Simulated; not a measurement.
**Dielectric response of NaCl (110) films**

How well do thin rocksalt NaCl (110) films screen a perpendicular field?

Main program and level: unnamed code; plane-wave DFT, PBEsol, built-in PAW.

## (1) Set-up

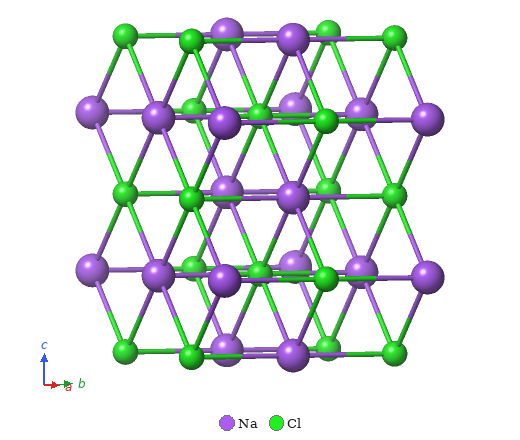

Start, viewed from the side, with the c axis up; sodium purple, chlorine green. 2×1×1 cells are drawn. Some periodic images of atoms are drawn too.

The cell holds 10 atoms: 5 Na and 5 Cl. Its edges and angles: a = 3.988 Å, b = 5.640 Å, c = 25.976 Å, α = 90.0°, β = 90.0°, γ = 90.0°. It derives from NaCl (rocksalt NaCl). Vacuum lies along c.

## (2) Relaxation, 10 atoms, units 5

The structure is relaxed first, because levels and dipoles at a surface follow the positions of the outer atoms.

input.yaml

```yaml
crystal:
  lattice:
    - [3.98808225, 0.0, 0.0]
    - [0.0, 5.64, 0.0]
    - [0.0, 0.0, 25.9761644918]
  atoms:
    - { symbol: Na, position: [0.5, 0.5, 0.346471474] }
    - { symbol: Cl, position: [0.5, 0.0, 0.346471474] }
    - { symbol: Na, position: [0.0, 0.0, 0.423235737] }
    - { symbol: Cl, position: [0.0, 0.5, 0.423235737] }
    - { symbol: Na, position: [0.5, 0.5, 0.5] }
    - { symbol: Cl, position: [0.5, 0.0, 0.5] }
    - { symbol: Na, position: [0.0, 0.0, 0.576764263] }
    - { symbol: Cl, position: [0.0, 0.5, 0.576764263] }
    - { symbol: Na, position: [0.5, 0.5, 0.653528526] }
    - { symbol: Cl, position: [0.5, 0.0, 0.653528526] }
kpoints:
  mp_grid: { grid: [8, 6, 1] }
hamiltonian:
  xc: pbesol
scf:
  occupations: { method: fixed }
  convergence: { dr2_threshold: 1.0e-09 }
efield:
  axis: 3
  dipole_correction: true
  ramp_position: 0.97
  ramp_width: 0.06
relax:
  f_tol: 0.003
  max_steps: 100
output:
  write_potential: true
  write_density: true
  volumetric_format: npy
```

Command:

```console
dft run input.yaml --threads 4 --pin off --max-ram 12288MiB --backend cpu --events-out ev --progress --plain --runs-dir out
```

Numbers of over 12 decimals in the logs are rounded to 6 here.

The program printed:

```text
Engine: dft, aarch64-unknown-linux-gnu
Pseudopotentials: kind: paw
Pseudopotential: Na, paw, valence charge 9, recommended cutoff 420 eV (normal), Na.paw
Pseudopotential: Cl, paw, valence charge 7, recommended cutoff 420 eV (normal), Cl.paw
Functional definition: PBEsol
  exchange = pbesol_x
  correlation = pbesol_c
Crystal: 10 atoms, lattice volume = 584.276 Å³
Basis set: ecut = 420 eV, 11485 PW (Γ), exchange–correlation on 54×80×360 points (8 copies of the dense FFT grid, shifted against one another)
Bands: 50, of which v1, the nominal top of the filled ones, is band 40 counted from 1 (39 counted from 0)
Symmetry: 4 space group operations
k-points: 20 of 48
Non-local potential: Na, projectors of the file, l = 0: 3, l = 1: 2, l = 2: 1
Non-local potential: Cl, projectors of the file, l = 0: 2, l = 1: 2, l = 2: 2
PAW form: soft (Blöchl's): semilocal exchange-correlation on the pseudo side does not see the compensation charge
PAW frozen core: Na, regenerated for the run's functional, and the local potential with it (the file was generated under x = pbe(κ = 0.804, μ = 0.219515), c = pbe(β = 0.066725))
PAW frozen core: Cl, regenerated for the run's functional, and the local potential with it (the file was generated under x = pbe(κ = 0.804, μ = 0.219515), c = pbe(β = 0.066725))
PAW one-centre angular grid: Na, 110 points (default); XC on 64 Gauss nodes
PAW one-centre angular grid: Cl, 110 points (default); XC on 64 Gauss nodes
Initial density: superposition of atomic densities (neutral atoms: chi_scale 0, normalization atom), corrected by the library's trained network
Initial wavefunctions: pseudopotential atomic-orbital guess
Functional: x = pbesol(κ = 0.804, μ = 0.123457), c = pbesol(β = 0.046)
SCF iter   1: F=—  HF=-12700.356787 eV  |F-HF|=—  |Δ(HF+E_count)|=         —  Δρ=2.15e-3  dr2=3.37e-2  ethr=1.77e-3  p=0.000 e·Å  D=4.11e-14 V/Å  ΔV_dip=-0.00 eV  dr2_dipole=2.67e-10  V_vac-E_F(+/−)=5.77/5.77 eV  ⟨swp⟩=5.7  Hψ=3707  notcnv=0  defer=150
efield: sawtooth ramp at fractional position 0.9700 (set: `efield.ramp_position`, or a place that a band, a saddle search or an elastic batch's reference lends), width 0.0600; the density the first Hamiltonian is built on has a dipole p = 0.000 e·Å; the dipole correction subtracts the counter field D = 4.11e-14 V/Å, which shifts the + side's vacuum level by -0.00 eV against the − side's; the planar-averaged density in the ramp window peaks in size at 3.8e-6 e/Å³
preconditioner: auto → Resta (q_TF=auto, 1.959 Å⁻¹)  ε∞=1.8  [insulator: Δε(μ)=4.067 eV  Ē_g=10.900 eV  n_scr=72 (ndim 8)  ℏωp=9.7 eV  f_vac=0.592  ε∞_Penn≈1.8  vacuum switching on, ρ_ref=8.6e-3 e/Å³]
SCF iter   2: F=—  HF=-12700.347384 eV  |F-HF|=—  |Δ(HF+E_count)|=   9.40e-3  Δρ=5.87e-4  dr2=2.03e-3  ethr=4.22e-5  p=-0.000 e·Å  D=-3.70e-6 V/Å  ΔV_dip=0.00 eV  dr2_dipole=2.13e-10  V_vac-E_F(+/−)=5.82/5.82 eV  ⟨swp⟩=3.5  Hψ=1729  notcnv=0  defer=160
density mixer auto → msr1: gapped (density of states about μ 0.00 of a free-electron gas's, 72 screened modes)
SCF iter   3: F=—  HF=-12700.347858 eV  |F-HF|=—  |Δ(HF+E_count)|=   4.74e-4  Δρ=2.09e-4  dr2=1.99e-4  ethr=2.54e-6  p=0.000 e·Å  D=1.03e-6 V/Å  ΔV_dip=-0.00 eV  dr2_dipole=2.51e-11  V_vac-E_F(+/−)=5.82/5.82 eV  ⟨swp⟩=3.6  Hψ=1567  notcnv=0  defer=160
SCF iter   4: F=—  HF=-12700.348005 eV  |F-HF|=—  |Δ(HF+E_count)|=   1.47e-4  Δρ=3.58e-5  dr2=6.83e-6  ethr=2.49e-7  p=-0.000 e·Å  D=-3.20e-6 V/Å  ΔV_dip=0.00 eV  dr2_dipole=2.00e-10  V_vac-E_F(+/−)=5.82/5.82 eV  ⟨swp⟩=2.7  Hψ=1285  notcnv=0  defer=160
SCF iter   5: F=—  HF=-12700.348022 eV  |F-HF|=—  |Δ(HF+E_count)|=   1.61e-5  Δρ=9.48e-6  dr2=3.43e-7  ethr=8.53e-9  p=0.000 e·Å  D=2.87e-7 V/Å  ΔV_dip=-0.00 eV  dr2_dipole=1.87e-12  V_vac-E_F(+/−)=5.82/5.82 eV  ⟨swp⟩=2.0  Hψ=1760  notcnv=0  defer=160
SCF iter   6: F=—  HF=-12700.348023 eV  |F-HF|=—  |Δ(HF+E_count)|=   1.22e-6  Δρ=2.98e-6  dr2=3.26e-8  ethr=4.29e-10  p=-0.000 e·Å  D=-4.78e-7 V/Å  ΔV_dip=0.00 eV  dr2_dipole=4.74e-12  V_vac-E_F(+/−)=5.82/5.82 eV  ⟨swp⟩=2.0  Hψ=1686  notcnv=0  defer=160
SCF iter   7: F=—  HF=-12700.348023 eV  |F-HF|=—  |Δ(HF+E_count)|=   9.03e-9  Δρ=6.92e-7  dr2=2.92e-9  ethr=4.08e-11  p=0.000 e·Å  D=1.08e-7 V/Å  ΔV_dip=-0.00 eV  dr2_dipole=2.56e-13  V_vac-E_F(+/−)=5.82/5.82 eV  ⟨swp⟩=2.0  Hψ=1686  notcnv=0  defer=160
SCF iter   8: F=-12700.348023 eV  HF=-12700.348023 eV  |F-HF|=9.55e-10  |Δ(HF+E_count)|=   1.97e-9  Δρ=1.13e-7  dr2=7.04e-11  ethr=1.25e-12  p=-0.000 e·Å  D=-3.95e-8 V/Å  ΔV_dip=0.00 eV  dr2_dipole=2.87e-14  V_vac-E_F(+/−)=5.82/5.82 eV  ⟨swp⟩=7.0  Hψ=4968  notcnv=0
SCF 1 converged in 8 iterations: F = -12700.348023 eV  dr2 = 7.04e-11
  greatest PAW one-centre occupation: 0.999 electrons in one spin orbital (limit 2), on the Na atom at site 8 (counted from 0), in its partial waves of l = 0
relax step   1: F+E_penalty+E_count = -12700.34802284 eV  Δ(F+E_penalty+E_count) = +0.000e0 eV  max|allowed force component| = 3.622e-1 eV/Å  Δτ_max = 0.0000 Å  (8 SCF iters, accepted)
Initial density: handed on by an earlier stage of this run
Initial wavefunctions: those handed on with the density
iter 1 solved again at ethr=2.61e-5 eV; its pass at ethr=3.10e-3 eV (dr2=2.09e-2 eV) is discarded
SCF iter   1: F=—  HF=-12700.408142 eV  |F-HF|=—  |Δ(HF+E_count)|=         —  Δρ=9.75e-4  dr2=2.14e-2  ethr=2.61e-5  p=-0.000 e·Å  D=-3.95e-8 V/Å  ΔV_dip=0.00 eV  dr2_dipole=1.48e-13  V_vac-E_F(+/−)=5.86/5.86 eV  ⟨swp⟩=2.5  Hψ=3557  notcnv=0  defer=159
efield: sawtooth ramp at fractional position 0.9700 (set: `efield.ramp_position`, or a place that a band, a saddle search or an elastic batch's reference lends), width 0.0600; the density the first Hamiltonian is built on has a dipole p = -0.000 e·Å; the dipole correction subtracts the counter field D = -3.95e-8 V/Å, which shifts the + side's vacuum level by +0.00 eV against the − side's; the planar-averaged density in the ramp window peaks in size at 5.4e-7 e/Å³
preconditioner: auto → Resta (q_TF=auto, 1.959 Å⁻¹)  ε∞=1.8  [insulator: Δε(μ)=4.360 eV  Ē_g=11.184 eV  n_scr=72 (ndim 8)  ℏωp=9.7 eV  f_vac=0.598  ε∞_Penn≈1.8  vacuum switching on, ρ_ref=9.1e-3 e/Å³]
SCF iter   2: F=—  HF=-12700.411520 eV  |F-HF|=—  |Δ(HF+E_count)|=   3.38e-3  Δρ=6.08e-4  dr2=5.80e-3  ethr=2.61e-5  p=0.000 e·Å  D=5.04e-8 V/Å  ΔV_dip=-0.00 eV  dr2_dipole=7.61e-17  V_vac-E_F(+/−)=6.03/6.03 eV  ⟨swp⟩=3.0  Hψ=1167  notcnv=0  defer=160  κ⁻¹=1.0e0(r=1)
density mixer auto → broyden: gapped, where msr1 would fit the directions that read negative (density of states about μ 0.00 of a free-electron gas's, 72 screened modes)
[...]
SCF iter   6: F=—  HF=-12700.433674 eV  |F-HF|=—  |Δ(HF+E_count)|=   3.59e-7  Δρ=1.10e-6  dr2=4.70e-9  ethr=3.77e-10  p=-0.000 e·Å  D=-1.91e-8 V/Å  ΔV_dip=0.00 eV  dr2_dipole=4.82e-17  V_vac-E_F(+/−)=6.22/6.22 eV  ⟨swp⟩=2.0  Hψ=1294  notcnv=0  defer=153  κ⁻¹=8.0e-7(r=5)
SCF iter   7: F=-12700.433674 eV  HF=-12700.433674 eV  |F-HF|=7.41e-9  |Δ(HF+E_count)|=   3.60e-8  Δρ=4.44e-7  dr2=7.20e-10  ethr=1.25e-12  p=-0.000 e·Å  D=-2.12e-8 V/Å  ΔV_dip=0.00 eV  dr2_dipole=4.58e-15  V_vac-E_F(+/−)=6.22/6.22 eV  ⟨swp⟩=7.0  Hψ=5320  notcnv=0
SCF 3 converged in 7 iterations: F = -12700.433674 eV  dr2 = 7.20e-10
relax step   3: F+E_penalty+E_count = -12700.43367425 eV  Δ(F+E_penalty+E_count) = -1.413e-2 eV  max|allowed force component| = 1.448e-2 eV/Å  Δτ_max = 0.0633 Å  (7 SCF iters, accepted)
SCF iter   1: F=—  HF=-12700.433802 eV  |F-HF|=—  |Δ(HF+E_count)|=         —  Δρ=3.84e-5  dr2=1.21e-4  ethr=1.74e-6  p=-0.000 e·Å  D=-2.12e-8 V/Å  ΔV_dip=0.00 eV  dr2_dipole=7.60e-15  V_vac-E_F(+/−)=6.23/6.23 eV  ⟨swp⟩=3.3  Hψ=1735  notcnv=0  defer=160
efield: sawtooth ramp at fractional position 0.9700 (set: `efield.ramp_position`, or a place that a band, a saddle search or an elastic batch's reference lends), width 0.0600; the density the first Hamiltonian is built on has a dipole p = -0.000 e·Å; the dipole correction subtracts the counter field D = -2.12e-8 V/Å, which shifts the + side's vacuum level by +0.00 eV against the − side's; the planar-averaged density in the ramp window peaks in size at 4.9e-7 e/Å³
preconditioner: auto → Resta (q_TF=auto, 1.959 Å⁻¹)  ε∞=1.8  [insulator: Δε(μ)=4.310 eV  Ē_g=11.217 eV  n_scr=72 (ndim 8)  ℏωp=9.7 eV  f_vac=0.600  ε∞_Penn≈1.8  vacuum switching on, ρ_ref=9.1e-3 e/Å³]
SCF iter   2: F=—  HF=-12700.433765 eV  |F-HF|=—  |Δ(HF+E_count)|=   3.60e-5  Δρ=2.94e-5  dr2=1.45e-5  ethr=1.51e-7  p=-0.000 e·Å  D=-8.12e-10 V/Å  ΔV_dip=0.00 eV  dr2_dipole=3.25e-15  V_vac-E_F(+/−)=6.22/6.22 eV  ⟨swp⟩=2.0  Hψ=1421  notcnv=0  defer=160  κ⁻¹=1.0e0(r=1)
density mixer auto → broyden: gapped, where msr1 would fit the directions that read negative (density of states about μ 0.00 of a free-electron gas's, 72 screened modes)
SCF iter   3: F=—  HF=-12700.433765 eV  |F-HF|=—  |Δ(HF+E_count)|=   1.09e-7  Δρ=1.48e-5  dr2=3.01e-6  ethr=1.82e-8  p=0.000 e·Å  D=1.53e-8 V/Å  ΔV_dip=-0.00 eV  dr2_dipole=3.71e-16  V_vac-E_F(+/−)=6.21/6.21 eV  ⟨swp⟩=2.3  Hψ=1156  notcnv=0  defer=131  κ⁻¹=4.9e-2(r=2)
SCF iter   4: F=—  HF=-12700.433790 eV  |F-HF|=—  |Δ(HF+E_count)|=   2.50e-5  Δρ=5.53e-6  dr2=1.47e-7  ethr=3.76e-9  p=0.000 e·Å  D=9.12e-9 V/Å  ΔV_dip=-0.00 eV  dr2_dipole=1.26e-15  V_vac-E_F(+/−)=6.21/6.21 eV  ⟨swp⟩=2.0  Hψ=1219  notcnv=0  defer=96  κ⁻¹=1.3e-3(r=3)
SCF iter   5: F=—  HF=-12700.433791 eV  |F-HF|=—  |Δ(HF+E_count)|=   2.25e-7  Δρ=8.05e-7  dr2=2.45e-9  ethr=1.84e-10  p=-0.000 e·Å  D=-6.91e-9 V/Å  ΔV_dip=0.00 eV  dr2_dipole=5.98e-15  V_vac-E_F(+/−)=6.21/6.21 eV  ⟨swp⟩=2.0  Hψ=1256  notcnv=0  defer=120  κ⁻¹=5.8e-5(r=4)
SCF iter   6: F=-12700.433791 eV  HF=-12700.433791 eV  |F-HF|=1.04e-9  |Δ(HF+E_count)|=   6.24e-9  Δρ=2.96e-7  dr2=3.13e-10  ethr=1.25e-12  p=0.000 e·Å  D=1.59e-8 V/Å  ΔV_dip=-0.00 eV  dr2_dipole=2.10e-20  V_vac-E_F(+/−)=6.21/6.21 eV  ⟨swp⟩=7.1  Hψ=4905  notcnv=0
SCF 4 converged in 6 iterations: F = -12700.433791 eV  dr2 = 3.13e-10
  greatest PAW one-centre occupation: 0.999 electrons in one spin orbital (limit 2), on the Na atom at site 0 (counted from 0), in its partial waves of l = 0
relax step   4: F+E_penalty+E_count = -12700.43379062 eV  Δ(F+E_penalty+E_count) = -1.164e-4 eV  max|allowed force component| = 2.915e-3 eV/Å  Δτ_max = 0.0061 Å  (6 SCF iters, accepted)
NSCF: frozen V_eff on 20 k-points
the search or the solves at the SCF's close seem to have found levels that the self-consistency loop had missed (the run counts 3). By its estimate they hold under 1e-12 electrons; where the run keeps them, the occupations were computed again with them
WARN: The output density's exchange-correlation potential varies sharply where the density is thin. Do not read a vacuum level from v_tot or v_xc, or from such a field of the output density. On a cell that repeats whose density bears no net charge and no dipole along the vacuum's axis use v_es (v_loc + v_h of the components); under efield.dipole_correction with no amplitude use v_es + v_field, which holds any externa [...]
SCF converged after 6 iterations
Stability not checked: this state was not tested for a lower state beside it, because the mixer in use, unlike msr1, does not test its closes by its own steps (another_mixer; see scf.mixing.algorithm and scf.lower_state_search)
Free energy (F): -12700.433791 eV
Harris-Foulkes:  -12700.433791 eV  (|F-HF|=1.04e-9)
Internal energy: -12700.433791 eV  (E = F + TS)
E sigma→0 (E₀):  -12700.433791 eV
Fermi energy:    -3.222258 eV
Dipole field:    D = 0.000000 V/Å  (p = 0.000000 e·Å, saw-weighted, corrected)
Work function:   Φ+ = 6.2104 eV   Φ− = 6.2104 eV
Levels:          The Fermi level and band energies are counted from a zero that moves with the ramp; work functions are not
--- Per-component energies (eV) ---
  E_band       = -1550.829485
  E_kinetic    = 1411.357676
  E_local      = -52052.414119  (includes V_loc(G=0)·N_el)
  E_nonlocal   = 723.917904
  E_hartree    = 24702.933492
  E_xc         = -723.919344
  E_vxc        = -857.769179  (∫ρ·V_xc dr)
  E_paw        = -4476.588316  (= ΣΔE_a)
  E_vpaw       = -181.789291  (= ΣTr[D̂ρ^β])
  E_aug_tail   = 0.000372  (compensation charges beyond the density's cutoff)
  E_efield     = 0.000000  (sawtooth field / dipole correction)
  E_vefield    = -0.000000  (∫n·V_field dr)
  E_ewald      = 17713.612914
  E_core_change = 0.665629  (= ΣΔE_core)
  E_smearing   = -0.000000  (= −TS)
  E_closure    = -0.000000  (closes the sum)
  Σ components = -12700.433791   (vs F -12700.433791, Δ=0.00e0)
--- Forces (eV/Å), atoms counted from 1 ---
  atom   1  Na     0.00000000     0.00000000     0.00236902
  atom   2  Cl     0.00000000     0.00000000    -0.00238058
  atom   3  Na     0.00000000     0.00000000     0.00291472
  atom   4  Cl     0.00000000     0.00000000    -0.00273936
  atom   5  Na     0.00000000     0.00000000    -0.00000010
  atom   6  Cl     0.00000000     0.00000000     0.00000010
  atom   7  Na     0.00000000     0.00000000    -0.00291489
  atom   8  Cl     0.00000000     0.00000000     0.00273956
  atom   9  Na     0.00000000     0.00000000    -0.00236914
  atom  10  Cl     0.00000000     0.00000000     0.00238069
  max |Σ_I F_I| component: 1.28e-8 eV/Å
--- Band table (eV; the first three rows and the last of 20) ---
  k-point 0: bands = [... 36 lower, -3.7220, -3.5593, -3.2226, -3.2223, 1.0915, 1.4709, 2.5461, 3.1266, ... 6 higher]
  k-point 1: bands = [... 36 lower, -3.7264, -3.5625, -3.2303, -3.2297, 1.3545, 1.6490, 2.6364, 3.2319, ... 6 higher]
  k-point 2: bands = [... 36 lower, -3.7013, -3.5776, -3.2448, -3.2446, 1.9637, 2.1111, 2.9322, 3.3869, ... 6 higher]
  k-point 19: bands = [... 36 lower, -3.9098, -3.9018, -3.7096, -3.4966, 3.1434, 3.5407, 3.8394, 4.5156, ... 6 higher]
--- Relaxed structure (4 steps of the walk, 4 accepted, 0 SCFs on fresh bases) ---
  F+E_penalty+E_count = -12700.43379062 eV   max|allowed force component| = 2.915e-3 eV/Å
  atoms:
    - { symbol: Na, position: [0.5, 0.5, 0.354800] }
    - { symbol: Cl, position: [0.5, 0.0, 0.348479] }
    - { symbol: Na, position: [0.0, 0.0, 0.421166] }
    - { symbol: Cl, position: [0.0, 0.5, 0.424213] }
    - { symbol: Na, position: [0.5, 0.5, 0.500000] }
    - { symbol: Cl, position: [0.5, 0.0, 0.500000] }
    - { symbol: Na, position: [0.0, 0.0, 0.578834] }
    - { symbol: Cl, position: [0.0, 0.5, 0.575787] }
    - { symbol: Na, position: [0.5, 0.5, 0.645200] }
    - { symbol: Cl, position: [0.5, 0.0, 0.651521] }
```

It took 45 s on 4 threads of Arm Neoverse V1, shared host; peak memory 1.1 GiB.

The steps of the relaxation:

| step | energy less that of the first step (eV) | largest force component (eV/Å) |
| --- | --- | --- |
| 1 | 0.0000 | 0.3622 |
| 2 | -0.0715 | 0.1287 |
| 3 | -0.0857 | 0.0145 |
| 4 | -0.0858 | 0.0029 |

Forces are held to the 4 operations that the run works with; a distortion that breaks them can't arise in this run.

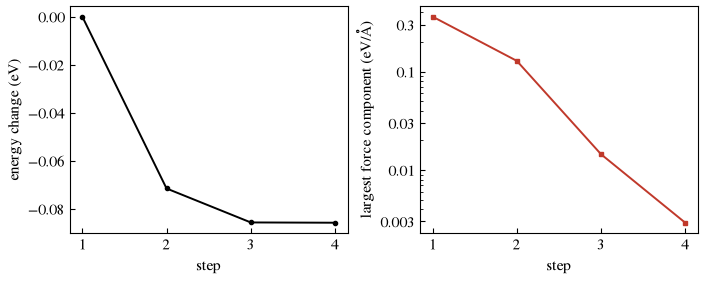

Energy and largest force along the relaxation.

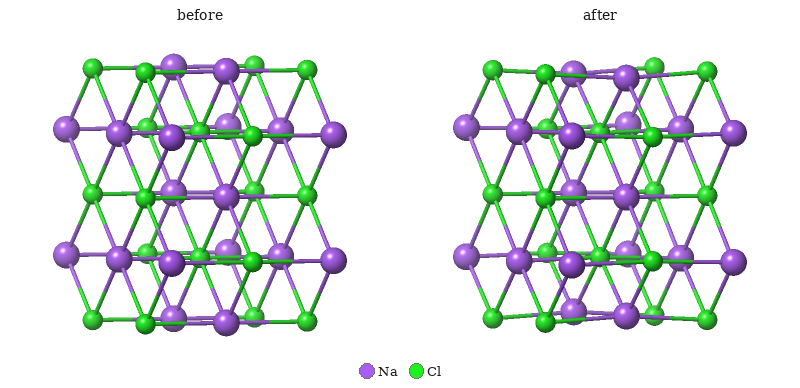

The structure before and after the relaxation, drawn at the same scale.

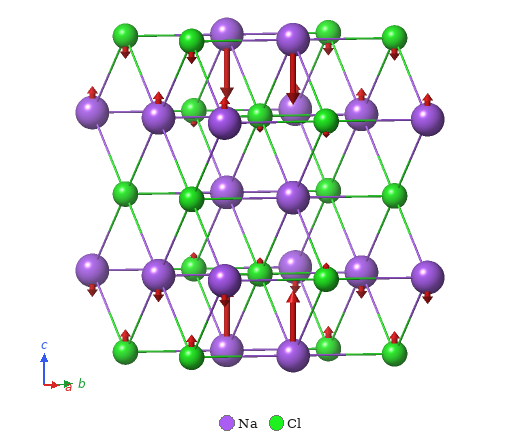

Displacements in the relaxation, exaggerated; the longest in the cell stands for 0.22 Å. 2×1×1 cells are drawn. Some periodic images of atoms are drawn too.

The atoms that moved most (Å):

```csv
atom,dx,dy,dz,length
Na1,0.000,0.000,0.216,0.216
Na9,0.000,0.000,-0.216,0.216
Na7,0.000,0.000,0.054,0.054
Na3,0.000,0.000,-0.054,0.054
Cl10,0.000,0.000,-0.052,0.052
Cl2,0.000,0.000,0.052,0.052
Cl8,0.000,0.000,-0.025,0.025
Cl4,0.000,0.000,0.025,0.025
```

The relaxed structure:

```cif
data_structure
_symmetry_space_group_name_H-M 'P 1'
_symmetry_Int_Tables_number 1
_cell_length_a 3.9881
_cell_length_b 5.6400
_cell_length_c 25.9762
_cell_angle_alpha 90.000
_cell_angle_beta 90.000
_cell_angle_gamma 90.000
_cell_volume 584.28
loop_
_atom_site_label
_atom_site_type_symbol
_atom_site_fract_x
_atom_site_fract_y
_atom_site_fract_z
_atom_site_occupancy
Na1 Na 0.50000 0.50000 0.35480 1
Cl2 Cl 0.50000 0.00000 0.34848 1
Na3 Na 0.00000 0.00000 0.42117 1
Cl4 Cl 0.00000 0.50000 0.42421 1
Na5 Na 0.50000 0.50000 0.50000 1
Cl6 Cl 0.50000 0.00000 0.50000 1
Na7 Na 0.00000 0.00000 0.57883 1
Cl8 Cl 0.00000 0.50000 0.57579 1
Na9 Na 0.50000 0.50000 0.64520 1
Cl10 Cl 0.50000 0.00000 0.65152 1
```

This step gave:

```yaml
gap_on_the_k_mesh: 4.314 eV
dipole_along_the_normal: 5.16e-8 e·Å
ionisation_energy_upper_face: 6.210 eV
electron_affinity_upper_face: 1.897 eV
```

Running mean over 1.994 Å of the planar mean; the ramp of the sawtooth is left out. The electron's electrostatic potential energy less the highest filled level by z:

```
z (Å)  electron's electrostatic potential energy less the highest filled level (eV)
    4                                                                          6.21
    6                                                                          6.20
    8                                                                          3.87
   10                                                                        -0.103
   12                                                                         0.579
   14                                                                         0.579
   16                                                                       -0.0984
   18                                                                          3.98
   20                                                                          6.20
   22                                                                          6.21
```

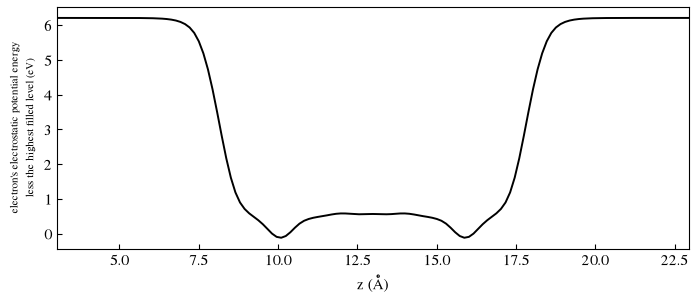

Electron's electrostatic potential energy less the highest filled level, plotted against z.

The relaxation took 4 steps and lowered the energy by 0.086 eV; the largest force on the free atoms ends at 0.0029 eV/Å.

The gap is 4.31 eV, with the valence edge 6.21 eV and the conduction edge 1.90 eV under the upper vacuum level.

(Part 1 of 5 ends here.)

[Logs are printed without paths, hosts, clocks, repeated set-up lines and the standing remarks that a program may print on its own settings, such as how far it seeks lower states.]

[Hosts, paths, dates, database ids (printed as entryN), source tags and the programs' standing remarks are cut or masked in the printed files.]

[Maps of the electrostatic potential energy from the program leave out the sawtooth potential of an applied field or a dipole correction, so their vacuum need not be flat; planar profiles and work functions include it.]
